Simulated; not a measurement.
# Sn(CF3)H3 (CH₃F₃Sn): geometry optimisation

The task: find the minimum of Sn(CF3)H3 (CH₃F₃Sn) nearest to the start.

Computed with an electronic-structure code. Level: RKS BHLYP-D4/def2-SVPD.

2 further runs of the same task are left out: 2 set aside as unsound or not needed.

**1. Starting geometry**

8 atoms, charge 0, spin multiplicity 1.

Atoms are counted from 1 here; the program's logs count them from 0.

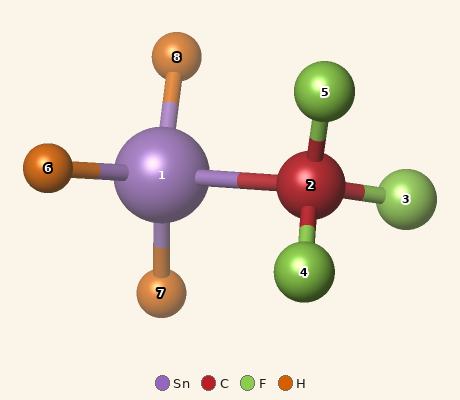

As it starts; tin purple, carbon red, fluorine green, hydrogen orange; atoms are numbered from 1 in the order of the file.

Geometry (Å):

```
Sn   -0.0025    0.0035   -1.1240
C     0.0024   -0.0035    1.1106
F    -1.2549    0.1213    1.6257
F     0.7424    1.0216    1.6237
F     0.5235   -1.1582    1.6174
H     1.6416   -0.0290   -1.6217
H    -0.7967    1.4470   -1.6114
H    -0.8558   -1.4027   -1.6203
```

**2. Relaxation**

input.yaml

```yaml
crystal:
  periodic: [false, false, false]
  atoms:
    - { symbol: Sn, position_ang: [-0.002496, 0.003532, -1.123961] }
    - { symbol: C, position_ang: [0.002403, -0.003511, 1.11063] }
    - { symbol: F, position_ang: [-1.254924, 0.121268, 1.625663] }
    - { symbol: F, position_ang: [0.742364, 1.021648, 1.62367] }
    - { symbol: F, position_ang: [0.523476, -1.158226, 1.617392] }
    - { symbol: H, position_ang: [1.641614, -0.02903, -1.621689] }
    - { symbol: H, position_ang: [-0.796653, 1.446994, -1.611427] }
    - { symbol: H, position_ang: [-0.855784, -1.402686, -1.620278] }
basis:
  gaussian: { orbitals: def2-SVPD }
hamiltonian:
  xc: { name: BHLYP }
  dispersion: d4
output:
  forces: true
relax:
  f_tol: 0.003
  max_steps: 120
```

The run is started by

```
$ dft run input.yaml --threads 1 --pin off --max-ram 2560MiB --backend cpu --events-out ev --progress --plain --runs-dir out
```

The log of the run:

```text
Warning: RAYON_NUM_THREADS=1 ignored (pool sized by the plan → 1); use --threads N
The last accepted step is kept in <dir> (removed where the run ends without a failure and the disk answers)
Engine: dft, aarch64-unknown-linux-gnu
Functional definition: BHLYP
  parameter a = 0.5
  exchange = (1 - a)*b88_x + a*exact_x
  correlation = lyp_c
1630 factors; integrals over basis functions are off by at most 2.2e-4 eV
mean field evaluation 1: about -15052.0307 eV, gradient 4.0e1 eV
mean field evaluation 2: about -15051.5575 eV, gradient 4.6e1 eV
mean field evaluation 4: about -15054.5663 eV, gradient 8.2e-1 eV
mean field evaluation 8: about -15054.6317 eV, gradient 7.2e-3 eV
mean field -15054.63166906 eV, -553.2475094421 hartree, gradient 2.9e-5 eV, S^2 0.000000; 0 other end points of the search recorded, 0 dependent functions left out
the calculation of the forces begins
reference -15054.63186298 eV, -553.2475165685 hartree; 29, 29 occupied and 116, 116 virtual orbitals, 1630 factors
relax step   1: F+E_penalty+E_count = -15054.82166134 eV  Δ(F+E_penalty+E_count) = +0.000e0 eV  max|allowed force component| = 1.274e0 eV/Å  Δτ_max = 0.0000 Å  (25 SCF iters, accepted)
these checks for a lower state are left out or cut short: starts, cluster_reference, orbital_swaps, neighbouring_geometries, increment
1630 factors; integrals over basis functions are off by at most 2.2e-4 eV
mean field evaluation 16: about -15054.5946 eV, gradient 5.2e0 eV
mean field -15054.68548655 eV, -553.2494871984 hartree, gradient 1.8e-5 eV, S^2 0.000000; 0 other end points of the search recorded, 0 dependent functions left out
the calculation of the forces begins
reference -15054.68567839 eV, -553.2494942484 hartree; 29, 29 occupied and 116, 116 virtual orbitals, 1630 factors
relax step   2: F+E_penalty+E_count = -15054.87774956 eV  Δ(F+E_penalty+E_count) = -5.609e-2 eV  max|allowed force component| = 8.280e-1 eV/Å  Δτ_max = 0.0527 Å  (30 SCF iters, accepted)
these checks for a lower state are left out or cut short: starts, cluster_reference, orbital_swaps, neighbouring_geometries, increment
1630 factors; integrals over basis functions are off by at most 2.2e-4 eV
mean field -15054.70265287 eV, -553.2501180492 hartree, gradient 1.7e-5 eV, S^2 0.000000; 0 other end points of the search recorded, 0 dependent functions left out
the calculation of the forces begins
reference -15054.70284511 eV, -553.2501251138 hartree; 29, 29 occupied and 116, 116 virtual orbitals, 1630 factors
relax step   3: F+E_penalty+E_count = -15054.89433210 eV  Δ(F+E_penalty+E_count) = -1.658e-2 eV  max|allowed force component| = 1.885e-1 eV/Å  Δτ_max = 0.0232 Å  (30 SCF iters, accepted)
these checks for a lower state are left out or cut short: starts, cluster_reference, orbital_swaps, neighbouring_geometries, increment
1630 factors; integrals over basis functions are off by at most 2.2e-4 eV
mean field evaluation 32: about -15054.7033 eV, gradient 7.0e-4 eV
mean field -15054.70325141 eV, -553.2501400449 hartree, gradient 1.5e-5 eV, S^2 0.000000; 0 other end points of the search recorded, 0 dependent functions left out
the calculation of the forces begins
reference -15054.70344366 eV, -553.2501471101 hartree; 29, 29 occupied and 116, 116 virtual orbitals, 1630 factors
relax step   4: F+E_penalty+E_count = -15054.89488887 eV  Δ(F+E_penalty+E_count) = -5.568e-4 eV  max|allowed force component| = 1.457e-2 eV/Å  Δτ_max = 0.0042 Å  (24 SCF iters, accepted)
these checks for a lower state are left out or cut short: starts, cluster_reference, orbital_swaps, neighbouring_geometries, increment
1630 factors; integrals over basis functions are off by at most 2.2e-4 eV
mean field -15054.70334125 eV, -553.2501433465 hartree, gradient 1.9e-5 eV, S^2 0.000000; 0 other end points of the search recorded, 0 dependent functions left out
the calculation of the forces begins
reference -15054.70353353 eV, -553.2501504126 hartree; 29, 29 occupied and 116, 116 virtual orbitals, 1630 factors
relax step   5: F+E_penalty+E_count = -15054.89494216 eV  Δ(F+E_penalty+E_count) = -5.330e-5 eV  max|allowed force component| = 7.582e-3 eV/Å  Δτ_max = 0.0031 Å  (22 SCF iters, accepted)
these checks for a lower state are left out or cut short: starts, cluster_reference, orbital_swaps, neighbouring_geometries, increment
1630 factors; integrals over basis functions are off by at most 2.2e-4 eV
mean field -15054.70343421 eV, -553.2501467628 hartree, gradient 1.7e-5 eV, S^2 0.000000; 0 other end points of the search recorded, 0 dependent functions left out
the calculation of the forces begins
reference -15054.70362651 eV, -553.2501538296 hartree; 29, 29 occupied and 116, 116 virtual orbitals, 1630 factors
relax step   6: F+E_penalty+E_count = -15054.89502094 eV  Δ(F+E_penalty+E_count) = -7.878e-5 eV  max|allowed force component| = 3.195e-3 eV/Å  Δτ_max = 0.0071 Å  (30 SCF iters, accepted)
these checks for a lower state are left out or cut short: starts, cluster_reference, orbital_swaps, neighbouring_geometries, increment
1630 factors; integrals over basis functions are off by at most 2.2e-4 eV
mean field -15054.70364175 eV, -553.2501543898 hartree, gradient 1.7e-5 eV, S^2 0.000000; 0 other end points of the search recorded, 0 dependent functions left out
the calculation of the forces begins
reference -15054.70383410 eV, -553.2501614583 hartree; 29, 29 occupied and 116, 116 virtual orbitals, 1630 factors
relax step   7: F+E_penalty+E_count = -15054.89520922 eV  Δ(F+E_penalty+E_count) = -1.883e-4 eV  max|allowed force component| = 3.029e-2 eV/Å  Δτ_max = 0.0325 Å  (29 SCF iters, accepted)
these checks for a lower state are left out or cut short: starts, cluster_reference, orbital_swaps, neighbouring_geometries, increment
1630 factors; integrals over basis functions are off by at most 2.2e-4 eV
mean field -15054.70366663 eV, -553.2501553040 hartree, gradient 1.7e-5 eV, S^2 0.000000; 0 other end points of the search recorded, 0 dependent functions left out
the calculation of the forces begins
reference -15054.70385896 eV, -553.2501623721 hartree; 29, 29 occupied and 116, 116 virtual orbitals, 1630 factors
relax step   8: F+E_penalty+E_count = -15054.89525473 eV  Δ(F+E_penalty+E_count) = -4.551e-5 eV  max|allowed force component| = 1.841e-2 eV/Å  Δτ_max = 0.0069 Å  (31 SCF iters, accepted)
these checks for a lower state are left out or cut short: starts, cluster_reference, orbital_swaps, neighbouring_geometries, increment
1630 factors; integrals over basis functions are off by at most 2.2e-4 eV
mean field evaluation 64: about -15054.7034 eV, gradient 4.0e-1 eV
mean field -15054.70366648 eV, -553.2501552983 hartree, gradient 2.5e-5 eV, S^2 0.000000; 0 other end points of the search recorded, 0 dependent functions left out
the calculation of the forces begins
reference -15054.70385878 eV, -553.2501623655 hartree; 29, 29 occupied and 116, 116 virtual orbitals, 1630 factors
relax step   9: F+E_penalty+E_count = -15054.89528083 eV  Δ(F+E_penalty+E_count) = -2.610e-5 eV  max|allowed force component| = 2.764e-3 eV/Å  Δτ_max = 0.0040 Å  (23 SCF iters, accepted)
1630 factors; integrals over basis functions are off by at most 2.2e-4 eV
mean field -15054.70366648 eV, -553.2501552983 hartree, gradient 2.5e-5 eV, S^2 0.000000; 1 other end points of the search recorded, 0 dependent functions left out
the calculation of the forces begins
reference -15054.70385878 eV, -553.2501623655 hartree; 29, 29 occupied and 116, 116 virtual orbitals, 1630 factors
Total energy: -15054.89547314 eV, -553.2572040631 hartree
Atom 0 at    -0.002524     0.003505    -1.112415 Å, force     0.000659     0.000170    -0.000075 eV/Å
Atom 1 at     0.002541    -0.003443     1.096308 Å, force     0.000028     0.000287     0.002764 eV/Å
Atom 2 at    -1.232484     0.057959     1.604150 Å, force     0.001476    -0.000126    -0.000203 eV/Å
Atom 3 at     0.676231     1.033944     1.603222 Å, force    -0.001271    -0.002019    -0.001245 eV/Å
Atom 4 at     0.567081    -1.107037     1.596638 Å, force    -0.000666     0.001791    -0.000869 eV/Å
Atom 5 at     1.620779    -0.074602    -1.599983 Å, force     0.000151    -0.000118    -0.000124 eV/Å
Atom 6 at    -0.746836     1.451641    -1.589728 Å, force    -0.000143     0.000096    -0.000102 eV/Å
Atom 7 at    -0.884788    -1.361977    -1.598191 Å, force    -0.000235    -0.000081    -0.000145 eV/Å
Dipole moment:    -0.001308     0.001793    -0.571629 e Å
```

It took 1.7 min on 1 thread of Arm Neoverse V1, shared host; peak memory 0.41 GiB.

Step by step:

```tsv
step	energy from step 1 (eV)	largest force component (eV/Å)
1	0.0000	1.2743
2	-0.0561	0.8280
3	-0.0727	0.1885
4	-0.0732	0.0146
5	-0.0733	0.0076
6	-0.0734	0.0032
7	-0.0735	0.0303
8	-0.0736	0.0184
9	-0.0736	0.0028
```

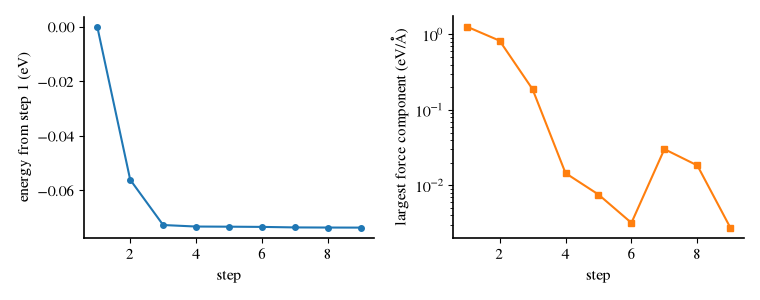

Energy and force, step by step.

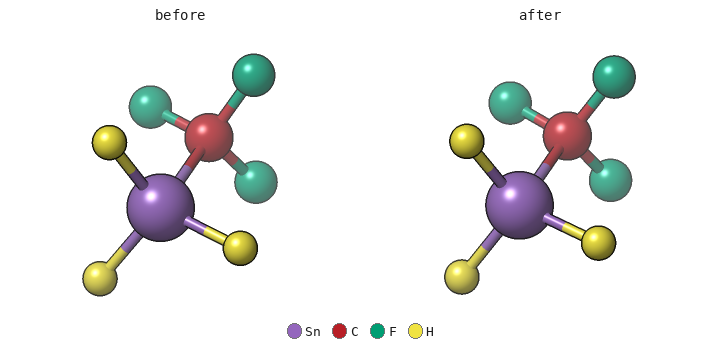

Before and after, at one scale.

Distances of close pairs at the start and the end, largest changes first:

```tsv
bond	before (Å)	after (Å)	change (Å)
C2–F3	1.364	1.337	-0.028
C2–F5	1.364	1.337	-0.028
C2–F4	1.364	1.337	-0.028
Sn1–C2	2.235	2.209	-0.026
Sn1–H8	1.718	1.697	-0.021
Sn1–H7	1.718	1.697	-0.021
Sn1–H6	1.718	1.697	-0.021
```

**3. Results**

| quantity | value |
| --- | --- |
| energy gained | 0.0736 eV |
| root mean square move | 0.055 Å |
| dipole moment | 2.75 D |

In words: Bond lengths: Sn1–C2 2.209 Å, Sn1–H6 1.697 Å, Sn1–H7 1.697 Å, Sn1–H8 1.697 Å, C2–F3 1.337 Å, C2–F4 1.337 Å, C2–F5 1.337 Å. Angles: C2–Sn1–H6 106.6°, C2–Sn1–H7 106.6°, C2–Sn1–H8 106.6°, H6–Sn1–H7 112.2°, H6–Sn1–H8 112.2°, H7–Sn1–H8 112.2°, Sn1–C2–F3 112.2°, Sn1–C2–F4 112.2°, Sn1–C2–F5 112.2°, F3–C2–F4 106.6°, F3–C2–F5 106.6°, F4–C2–F5 106.6°. No frequencies were computed here.
